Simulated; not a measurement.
# ClGe2H5: what the fields show

The calculation's input:

```
crystal:
  periodic: [false, false, false]
  atoms:
    - { symbol: Ge, position_ang: [0.0, 0.0, 0.0] }
    - { symbol: Ge, position_ang: [1.4273, 0.0, 2.1732] }
    - { symbol: H, position_ang: [0.0314, -0.4318, 2.6906] }
    - { symbol: H, position_ang: [2.4991, -0.9929, 2.6906] }
    - { symbol: H, position_ang: [1.7512, 1.4247, 2.6906] }
    - { symbol: H, position_ang: [1.7485, 0.0, 0.0731] }
    - { symbol: H, position_ang: [-0.73, 1.2648, -0.5162] }
    - { symbol: Cl, position_ang: [-1.0456, -1.8115, -0.7393] }
basis:
  gaussian: { orbitals: def2-SVP }
hamiltonian:
  xc: { name: BHLYP }
  dispersion: d4
relax:
  f_tol: 0.15
  max_steps: 25
  restrain:
    - { distance: [1, 5], at: 2.75, k: 30.0 }
    - { distance: [0, 1], at: 2.4, k: 30.0 }
    - { distance: [0, 5], at: 1.55, k: 30.0 }
output:
  orbitals: {}
```

Command:

```sh
dft run input.yaml --threads 2 --pin off --max-ram 3072MiB --backend cpu --events-out ev --progress --plain --runs-dir out
```

The fields are those of the run's last geometry, not of the input's.

Not at a stationary point (largest force 0.9 eV/Å).

Level of theory: RKS BHLYP-D4/def2-SVP.

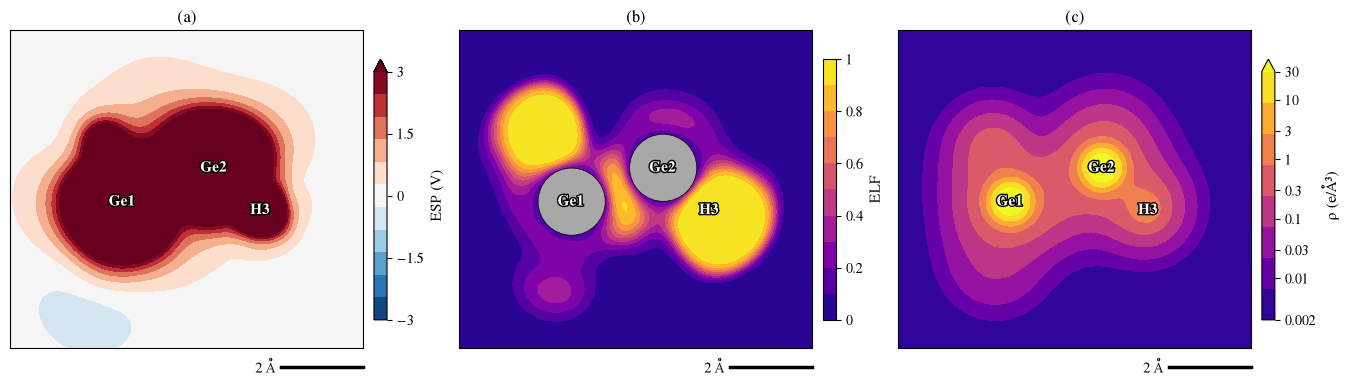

Figure 1. (a) molecular electrostatic potential; (b) ELF; (c) electron density on the plane of atoms Ge1, Ge2 and H3. Grey discs cover the atomic cores in the ELF map.

Question: Read the bonding off the picture.

Answer: The plane passes through Ge and H nuclei.
Ge–Ge (2.39 Å): ρ at the midpoint is about 0.61 e/Å³; the ELF peaks at about 0.85 between the atoms: a covalent bond.
Ge–H (1.53 Å): the density is about 1.1 e/Å³ at the midpoint; the ELF climbs to about 1 towards the hydrogen.
In this plane, outside the dense part of the molecule, the potential is most negative (−0.4 V) near Cl8, which lies off the plane.

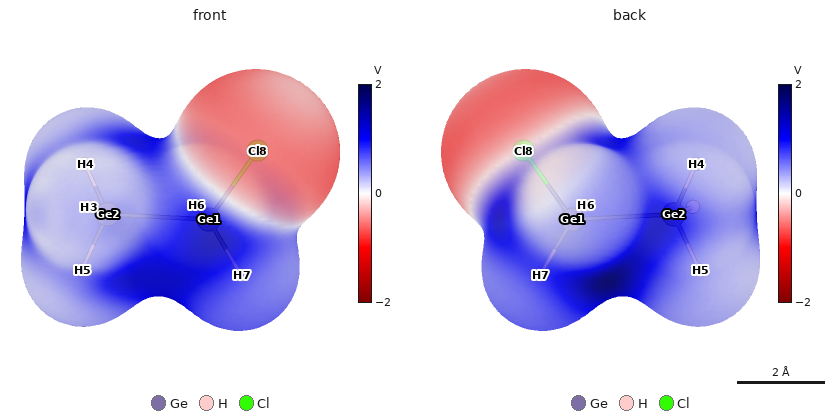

Figure 2. The electrostatic potential painted on the density surface at 0.002 e/bohr³, seen from the front and from behind; the colour scale runs from red (negative) to blue (positive).

Question: Where is the surface potential most negative and most positive?

Answer: The most negative region (about −0.6 V, or −14 kcal/mol for a unit charge) lies over Cl8, the most positive (about +1.8 V, or +42 kcal/mol for a unit charge) over Ge1.

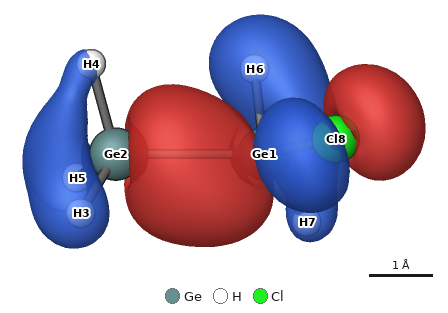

Figure 3. The HOMO at ±0.1 Å⁻³ᐟ² (blue and red are the two phases), seen from one side.

Question: Describe this orbital and give its energy.

Answer: It lies mainly on Ge2 (about 30 %), Ge1 (about 30 %), Cl8 (about 25 %) and H6 (about 10 %). Its energy is −8.82 eV.

A run of the BHLYP-D4/def2-SVP relaxation behind this (8 atoms in its input) took 22 s of wall time on 2 threads of Arm Neoverse V1, with a peak memory of 0.27 GiB. The host was shared with other jobs. The program was a development build.
